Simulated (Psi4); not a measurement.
# Excited-state calculation of CH₅B

System: CH₅B.
Method: CIS/cc-pVTZ, RHF (Psi4 1.11).

The geometry comes from this level: GFN2-xTB.

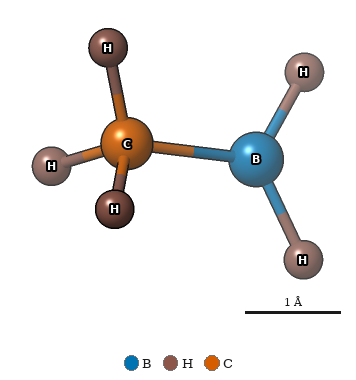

Fig. 1: The structure (ball-and-stick view, seen at a tilt). Bond lengths as drawn: B–C 1.56 Å, B–H 1.17 Å and C–H 1.09 Å.

### Key numbers

| quantity | value |
| --- | --- |
| outcome | converged |
| total energy | −65.466078 hartree |
| basis functions | 130 |
| HOMO of the SCF reference | −12.70 eV |
| LUMO of the SCF reference | 2.30 eV |
| lowest excitation | 6.85 eV |
| hardware | 1 thread of Intel Xeon @ 2.90GHz (Ice Lake), 16 GiB of memory available, shared host |
| wall time | 48 s |
| peak memory | 0.78 GiB |

### Input file (job.inp)
```python
memory 1600 mb

molecule {
  0 1
  B      0.444840     0.781100     0.006260
  H      1.614940     0.782320     0.008990
  H     -0.129680     1.798100    -0.061390
  C     -0.337160    -0.573970     0.039720
  H     -0.405600    -0.929380    -0.991140
  H     -1.358290    -0.496260     0.405500
  H      0.170950    -1.361910     0.592050
  symmetry c1
}

set basis cc-pVTZ
set puream true
set scf_type pk
set save_jk true

from psi4.driver.procrouting.response.scf_response import tdscf_excitations
E, wfn = energy('scf', return_wfn=True)
states = tdscf_excitations(wfn, states=12, tda=True)
```

Launch command:
```bash
psi4 job.inp job.out -n 1
```

### What the program printed
```
Psi4 1.11 release

   => Loading Basis Set <=

    Name: CC-PVTZ
    Role: ORBITAL
    Keyword: BASIS

         ---------------------------------------------------------
                                   SCF
                              RHF Reference
                        1 Threads,   1525 MiB Core
         ---------------------------------------------------------

  ==> Geometry <==

    Molecular point group: c1
    Full point group: C1

    Geometry (in Angstrom), charge = 0, multiplicity = 1:

       Center              X                  Y                   Z               Mass
    ------------   -----------------  -----------------  -----------------  -----------------
         B            0.418352357623     0.727514911999    -0.011538085991    11.009305360000
         H            1.588452357623     0.728734911999    -0.008808085991     1.007825032230
         H           -0.156167642377     1.744514911999    -0.079188085991     1.007825032230
         C           -0.363647642377    -0.627555088001     0.021921914009    12.000000000000
         H           -0.432087642377    -0.982965088001    -1.008938085991     1.007825032230
         H           -1.384777642377    -0.549845088001     0.387701914009     1.007825032230
         H            0.144462357623    -1.415495088001     0.574251914009     1.007825032230

  Running in c1 symmetry.

  Rotational constants: A =      3.27928  B =      0.71524  C =      0.65622 [cm^-1]
  Rotational constants: A =  98310.30858  B =  21442.32878  C =  19672.97864 [MHz]
  Nuclear repulsion =   31.931012594416508

  Charge       = 0
  Multiplicity = 1
  Electrons    = 16
  Nalpha       = 8
  Nbeta        = 8

  ==> Algorithm <==

  SCF Algorithm Type is PK.
  DIIS enabled.
  MOM disabled.
  Fractional occupation disabled.
  Guess Type is SAD.
  Energy threshold   = 1.00e-06
  Density threshold  = 1.00e-06
  Integral threshold = 1.00e-12

  ==> Primary Basis <==

  Basis Set: CC-PVTZ
    Blend: CC-PVTZ
    Number of shells: 50
    Number of basis functions: 130
    Number of Cartesian functions: 145
    Spherical Harmonics?: true
    Max angular momentum: 3

  ==> Integral Setup <==

  Using in-core PK algorithm.
   Calculation information:
      Number of atoms:                   7
      Number of AO shells:              50
      Number of primitives:             92
      Number of atomic orbitals:       145
      Number of basis functions:       130

      Integral cutoff                 1.00e-12
      Number of threads:                 1

  Performing in-core PK
  Using 72513740 doubles for integral storage.
  We computed 810229 shell quartets total.
  Whereas there are 813450 unique shell quartets.

  ==> DiskJK: Disk-Based J/K Matrices <==

    J tasked:                  Yes
    K tasked:                  Yes
    wK tasked:                  No
    Memory [MiB]:             1144
    Schwarz Cutoff:          1E-12

  Minimum eigenvalue in the overlap matrix is 1.5206270698E-03.
  Reciprocal condition number of the overlap matrix is 2.1032931275E-04.
    Using symmetric orthogonalization.

  ==> Pre-Iterations <==

  SCF Guess: Superposition of Atomic Densities via on-the-fly atomic UHF (no occupation information).

   -------------------------
    Irrep   Nso     Nmo
   -------------------------
     A        130     130
   -------------------------
    Total     130     130
   -------------------------

  ==> Iterations <==

                        Total Energy        Delta E     RMS |[F,P]|

   @RHF iter SAD:   -64.66295910352781   -6.46630e+01   0.00000e+00
   @RHF iter   1:   -65.38732399761133   -7.24365e-01   2.75838e-03 DIIS/ADIIS
   @RHF iter   2:   -65.45353328361651   -6.62093e-02   1.13863e-03 DIIS/ADIIS
   @RHF iter   3:   -65.46501795421989   -1.14847e-02   2.09397e-04 DIIS/ADIIS
   @RHF iter   4:   -65.46604122047950   -1.02327e-03   4.02132e-05 DIIS
   @RHF iter   5:   -65.46607521213525   -3.39917e-05   1.01254e-05 DIIS
   @RHF iter   6:   -65.46607761510295   -2.40297e-06   1.73017e-06 DIIS
   @RHF iter   7:   -65.46607769714964   -8.20467e-08   3.09377e-07 DIIS
  Energy and wave function converged.

  ==> Post-Iterations <==

    Orbital Energies [Eh]
    ---------------------

    Doubly Occupied:

       1A    -11.194670     2A     -7.593186     3A     -0.950833
       4A     -0.671904     5A     -0.571196     6A     -0.547217
       7A     -0.474464     8A     -0.466673

    Virtual:

       9A      0.084663    10A      0.149128    11A      0.201243
      12A      0.204068    13A      0.219925    14A      0.248070
      15A      0.273547    16A      0.299111    17A      0.341172
      18A      0.374538    19A      0.398588    20A      0.411022
      21A      0.430584    22A      0.558742    23A      0.564137
      24A      0.575470    25A      0.587253    26A      0.597757
      27A      0.647798    28A      0.667511    29A      0.686278
      30A      0.804229    31A      0.867011    32A      0.878046
      33A      0.926642    34A      0.958950    35A      1.027543
      36A      1.078629    37A      1.137819    38A      1.140742
      39A      1.181771    40A      1.213015    41A      1.258148
      42A      1.278946    43A      1.299892    44A      1.356337
      45A      1.363637    46A      1.488008    47A      1.495232
      48A      1.517437    49A      1.524129    50A      1.544956
      51A      1.639231    52A      1.661876    53A      1.723349
      54A      1.767117    55A      1.786511    56A      1.879722
      57A      2.013768    58A      2.066383    59A      2.184511
      60A      2.198967    61A      2.206784    62A      2.243012
      63A      2.281300    64A      2.307360    65A      2.346017
      66A      2.489411    67A      2.635757    68A      2.662000
      69A      2.689991    70A      2.732786    71A      2.809201
      72A      3.046059    73A      3.099520    74A      3.136028
      75A      3.142767    76A      3.203964    77A      3.321812
      78A      3.335810    79A      3.384688    80A      3.426852
      81A      3.471249    82A      3.588434    83A      3.607109
      84A      3.641307    85A      3.722213    86A      3.744912
      87A      3.769757    88A      3.790815    89A      3.866659
      90A      3.888457    91A      3.899049    92A      3.968630
      93A      3.996470    94A      4.004579    95A      4.052011
      96A      4.117217    97A      4.152240    98A      4.192464
      99A      4.282924   100A      4.306073   101A      4.308621
     102A      4.376575   103A      4.425696   104A      4.443763
     105A      4.487348   106A      4.507561   107A      4.561717
     108A      4.589344   109A      4.679768   110A      4.782627
     111A      4.837596   112A      4.882857   113A      4.940156
     114A      5.052578   115A      5.086400   116A      5.104406
     117A      5.241387   118A      5.275332   119A      5.411121
     120A      5.471295   121A      5.499176   122A      5.557454
     123A      5.595101   124A      5.679747   125A      5.722894
     126A      5.839913   127A      6.270611   128A      6.276155
     129A     10.243065   130A     13.627504

    Final Occupation by Irrep:
              A
    DOCC [     8 ]
    NA   [     8 ]
    NB   [     8 ]

  @RHF Final Energy:   -65.46607769714964

   => Energetics <=

    Nuclear Repulsion Energy =             31.9310125944165080
    One-Electron Energy =                -149.8538979149790862
    Two-Electron Energy =                  52.4568076234129421
    Total Energy =                        -65.4660776971496432

Computation Completed

Properties will be evaluated at   0.000000,   0.000000,   0.000000 [a0]

Properties computed using the SCF density matrix

 Multipole Moments:

 ------------------------------------------------------------------------------------
     Multipole            Electronic (a.u.)      Nuclear  (a.u.)        Total (a.u.)
 ------------------------------------------------------------------------------------

 L = 1.  Multiply by 2.5417464519 to convert [e a0] to [Debye]
 Dipole X            :          0.5407920           -0.6240675           -0.0832754
 Dipole Y            :          0.9838318           -1.1391485           -0.1553167
 Dipole Z            :          0.1008286           -0.1155367           -0.0147080
 Magnitude           :                                                    0.1768457

 ------------------------------------------------------------------------------------

	total time  =          5 seconds =       0.08 minutes

******************************************************************************************
**********                               WARNING                                **********
**********       The names of excited state variables changed between 1.5       **********
**********     and 1.6. For a quick solution, remove the symmetry specifier     **********
**********   from the variable name. For full details, see 'Notes on Psivars'   **********
**********                        in the documentation.                         **********
******************************************************************************************

         ---------------------------------------------------------
                         TDSCF excitation energies
         ---------------------------------------------------------

  ==> Options <==

     Residual threshold  : 1.0000e-04
     Initial guess       : denominators
     Reference           : RHF
     Solver type         : TDA (Davidson)

  ==> Requested Excitations <==

      12 singlet states with A symmetry

  ==> Seeking the lowest 12 singlet states with A symmetry

                         Generalized Davidson Solver

  ==> Options <==

    Max number of iterations        = 60
    Eigenvector tolerance           = 1.0000e-04
    Max number of expansion vectors = 2400

  => Iterations <=
                           Max[D[value]]     Max[|R|]   # vectors
  DavidsonSolver iter   1:   4.77150e-01  8.00145e-02     48
  DavidsonSolver iter   2:   1.43668e-02  2.48492e-02     60
  DavidsonSolver iter   3:   7.57803e-04  7.50084e-03     72
  DavidsonSolver iter   4:   6.37920e-05  2.84637e-03     84
  DavidsonSolver iter   5:   3.81282e-06  6.01156e-04     96
  DavidsonSolver iter   6:   1.28732e-07  1.17408e-04    104
  DavidsonSolver iter   7:   7.96638e-09  8.80358e-05    105      Converged

******************************************************************************************
**********                               WARNING                                **********
**********  Length-gauge rotatory strengths are **NOT** gauge-origin invariant  **********
******************************************************************************************

                                    Excitation Energy         Total Energy        Oscillator Strength             Rotatory Strength
     #   Sym: GS->ES (Trans)        au              eV              au          au (length)    au (velocity)    au (length)    au (velocity)
    ---- -------------------- --------------- --------------- --------------- --------------- --------------- --------------- ---------------
     1        A->A (1 A)       0.25167         6.84822        -65.21441        0.0002          0.0000         -0.0005         -0.0005
     2        A->A (1 A)       0.25849         7.03376        -65.20759        0.0015          0.0059          0.0011          0.0007
     3        A->A (1 A)       0.40352         10.98035       -65.06256        0.0244          0.0307         -0.0334         -0.0290
     4        A->A (1 A)       0.40528         11.02812       -65.06080        0.1845          0.1652          0.0370          0.0287
     5        A->A (1 A)       0.40855         11.11720       -65.05753        0.1208          0.0524         -0.0112         -0.0030
     6        A->A (1 A)       0.41086         11.18018       -65.05521        0.0036          0.0006          0.0106          0.0066
     7        A->A (1 A)       0.44244         12.03947       -65.02364        0.2197          0.1679          0.1271          0.1111
     8        A->A (1 A)       0.44345         12.06698       -65.02262        0.2323          0.1847         -0.1593         -0.1413
     9        A->A (1 A)       0.44985         12.24094       -65.01623        0.0764          0.0883          0.0387          0.0368
     10       A->A (1 A)       0.45568         12.39982       -65.01039        0.0191          0.0272          0.0046          0.0027
     11       A->A (1 A)       0.46019         12.52250       -65.00588        0.0550          0.0377          0.0473          0.0461
     12       A->A (1 A)       0.46600         12.68043       -65.00008        0.2279          0.2021         -0.0588         -0.0562

Contributing excitations
Only contributions with abs(coeff) > 1.00e-01 will be printed:

Excited State    1 (1 A):   0.25167 au   181.05 nm f = 0.0002
  Sums of squares: Xssq =  1.000000e+00
      5a  ->   9a    -0.238730 ( 5.699%)
      8a  ->   9a     0.934170 (87.267%)
      8a  ->  18a    -0.197535 ( 3.902%)

Excited State    2 (1 A):   0.25849 au   176.27 nm f = 0.0015
  Sums of squares: Xssq =  1.000000e+00
      7a  ->   9a     0.952867 (90.796%)
      7a  ->  18a    -0.230470 ( 5.312%)

Excited State    3 (1 A):   0.40352 au   112.91 nm f = 0.0244
  Sums of squares: Xssq =  1.000000e+00
      5a  ->   9a     0.140623 ( 1.977%)
      5a  ->  10a    -0.244055 ( 5.956%)
      7a  ->  10a     0.268013 ( 7.183%)
      8a  ->  10a    -0.863959 (74.643%)
      8a  ->  12a    -0.132409 ( 1.753%)
      8a  ->  14a    -0.104390 ( 1.090%)

Excited State    4 (1 A):   0.40528 au   112.43 nm f = 0.1845
  Sums of squares: Xssq =  1.000000e+00
      4a  ->  10a     0.113679 ( 1.292%)
      6a  ->   9a     0.137825 ( 1.900%)
      7a  ->  10a     0.928404 (86.193%)
      8a  ->  10a     0.228555 ( 5.224%)

Excited State    5 (1 A):   0.40855 au   111.52 nm f = 0.1208
  Sums of squares: Xssq =  1.000000e+00
      6a  ->   9a    -0.951030 (90.446%)
      6a  ->  18a     0.114747 ( 1.317%)
      7a  ->  10a     0.123034 ( 1.514%)

Excited State    6 (1 A):   0.41086 au   110.90 nm f = 0.0036
  Sums of squares: Xssq =  1.000000e+00
      5a  ->   9a     0.920774 (84.783%)
      5a  ->  18a    -0.153939 ( 2.370%)
      8a  ->   9a     0.254362 ( 6.470%)
      8a  ->  10a     0.144681 ( 2.093%)

Excited State    7 (1 A):   0.44244 au   102.98 nm f = 0.2197
  Sums of squares: Xssq =  1.000000e+00
      4a  ->  16a     0.101276 ( 1.026%)
      5a  ->  13a    -0.112404 ( 1.263%)
      6a  ->  10a    -0.182310 ( 3.324%)
      7a  ->  11a    -0.722400 (52.186%)
      7a  ->  12a    -0.102291 ( 1.046%)
      7a  ->  15a     0.159302 ( 2.538%)
      7a  ->  16a    -0.131511 ( 1.730%)
      7a  ->  23a     0.105385 ( 1.111%)
      8a  ->  13a     0.506138 (25.618%)
      8a  ->  14a     0.201746 ( 4.070%)

Excited State    8 (1 A):   0.44345 au   102.75 nm f = 0.2323
  Sums of squares: Xssq =  1.000000e+00
      4a  ->   9a    -0.145644 ( 2.121%)
      6a  ->  10a     0.507653 (25.771%)
      7a  ->  12a     0.688783 (47.442%)
      7a  ->  13a     0.146215 ( 2.138%)
      8a  ->  11a     0.176586 ( 3.118%)
      8a  ->  12a    -0.148689 ( 2.211%)
      8a  ->  13a     0.224222 ( 5.028%)
      8a  ->  14a     0.106990 ( 1.145%)

Excited State    9 (1 A):   0.44985 au   101.29 nm f = 0.0764
  Sums of squares: Xssq =  1.000000e+00
      5a  ->  11a     0.100821 ( 1.016%)
      6a  ->  10a     0.636750 (40.545%)
      6a  ->  12a    -0.123629 ( 1.528%)
      7a  ->  11a    -0.155686 ( 2.424%)
      7a  ->  12a    -0.556561 (30.976%)
      7a  ->  13a    -0.188257 ( 3.544%)
      8a  ->  11a     0.318223 (10.127%)
      8a  ->  12a    -0.118468 ( 1.403%)

Excited State   10 (1 A):   0.45568 au   99.99 nm f = 0.0191
  Sums of squares: Xssq =  1.000000e+00
      5a  ->  13a     0.109111 ( 1.191%)
      5a  ->  14a     0.121404 ( 1.474%)
      7a  ->  11a    -0.537592 (28.901%)
      7a  ->  12a     0.202492 ( 4.100%)
      7a  ->  15a     0.121190 ( 1.469%)
      8a  ->  10a     0.147381 ( 2.172%)
      8a  ->  11a    -0.156619 ( 2.453%)
      8a  ->  12a    -0.276005 ( 7.618%)
      8a  ->  13a    -0.617222 (38.096%)
      8a  ->  14a    -0.239625 ( 5.742%)

Excited State   11 (1 A):   0.46019 au   99.01 nm f = 0.0550
  Sums of squares: Xssq =  1.000000e+00
      5a  ->  10a    -0.226261 ( 5.119%)
      5a  ->  13a     0.109770 ( 1.205%)
      7a  ->  11a    -0.197899 ( 3.916%)
      7a  ->  12a     0.161810 ( 2.618%)
      8a  ->  10a    -0.117071 ( 1.371%)
      8a  ->  11a     0.458102 (20.986%)
      8a  ->  12a     0.704149 (49.583%)
      8a  ->  13a    -0.275224 ( 7.575%)

Excited State   12 (1 A):   0.46600 au   97.78 nm f = 0.2279
  Sums of squares: Xssq =  1.000000e+00
      6a  ->  10a     0.418814 (17.541%)
      7a  ->  13a     0.150975 ( 2.279%)
      7a  ->  14a     0.149491 ( 2.235%)
      8a  ->  11a    -0.671267 (45.060%)
      8a  ->  12a     0.442197 (19.554%)
      8a  ->  16a    -0.165728 ( 2.747%)

******************************************************************************************
**********                               WARNING                                **********
**********       The names of excited state variables changed between 1.5       **********
**********     and 1.6. For a quick solution, remove the symmetry specifier     **********
**********   from the variable name. For full details, see 'Notes on Psivars'   **********
**********                        in the documentation.                         **********
******************************************************************************************

    Psi4 run time: 0:00:45.97
```

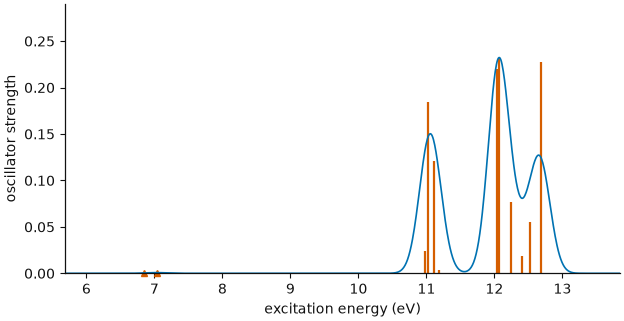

Fig. 2: Computed excitations as sticks (degenerate states added up, dark ones marked on the axis), with a Gaussian envelope of 0.35 eV full width at half maximum, scaled to the tallest. Of the 12 states the lowest lies at 6.85 eV (f = 0.000); the strongest line is at 12.07 eV, or 103 nm (f = 0.232).

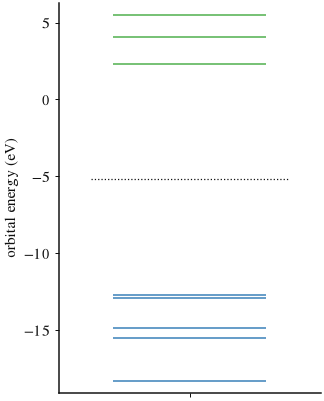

Fig. 3: Orbital energies near the frontier (SCF reference); the dotted line parts filled from empty levels, and levels within 0.02 eV of each other stand side by side. Highest filled −12.70 eV, lowest empty 2.30 eV, 15.00 eV apart.
